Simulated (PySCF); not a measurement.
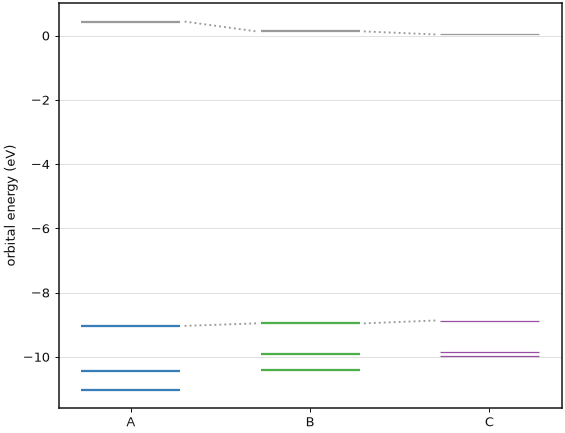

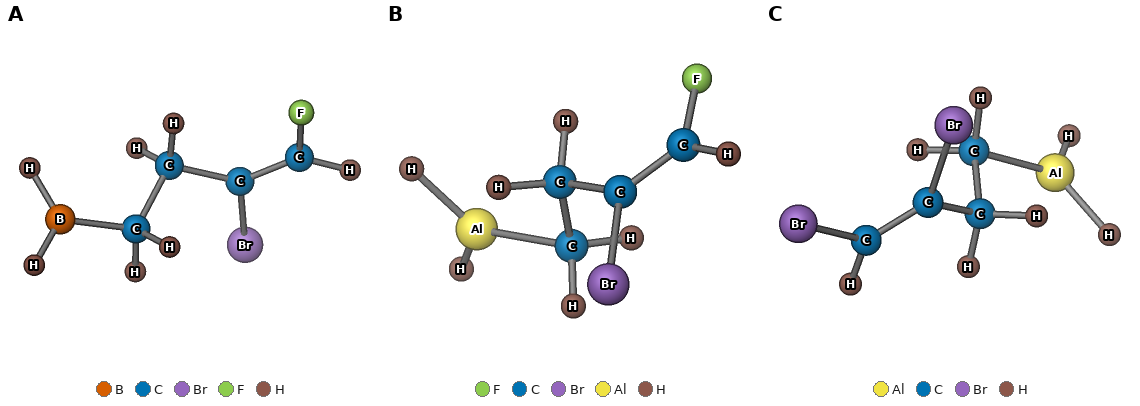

Related molecules: A is C₄H₇BBrF, SMILES BCC/C(Br)=C\F; B is C₄H₇AlBrF, SMILES F/C=C(/Br)C[CH2][AlH2], singlet; C is C₄H₇AlBr₂, SMILES [AlH2][CH2]C/C(Br)=C/Br, singlet. Frontier orbital energies, ωB97X-D/def2-SVPD in PySCF 2.14.0, at a GFN2-xTB geometry (no frequency check); drawn are at most three filled levels and, in grey, the LUMO with any level within 0.03 eV of it; dotted lines join the HOMOs and the LUMOs.

### What does the change do to the frontier levels?

From A to B the HOMO rises by 0.08 eV and the LUMO falls by 0.31 eV, so the separation goes from 9.47 to 9.09 eV. From A to C the HOMO rises by 0.17 eV and the LUMO falls by 0.40 eV, so the separation goes from 9.47 to 8.90 eV.

Limits of at least one run: empty levels above zero depend strongly on the basis; one conformer of a flexible molecule; spin-orbit coupling is left out, and with Br it can shift these levels and split any degenerate set; the tight-binding geometry is rougher than a DFT one and adds to the error.

Time and hardware: 3 timed runs behind this (TDDFT wB97X-D/def2-SVPD; inputs of 14 atoms) needed 2.1 to 3.5 min of wall time each, on one thread of Intel Xeon at 2.5 GHz. The hosts were shared, so the times are rough.
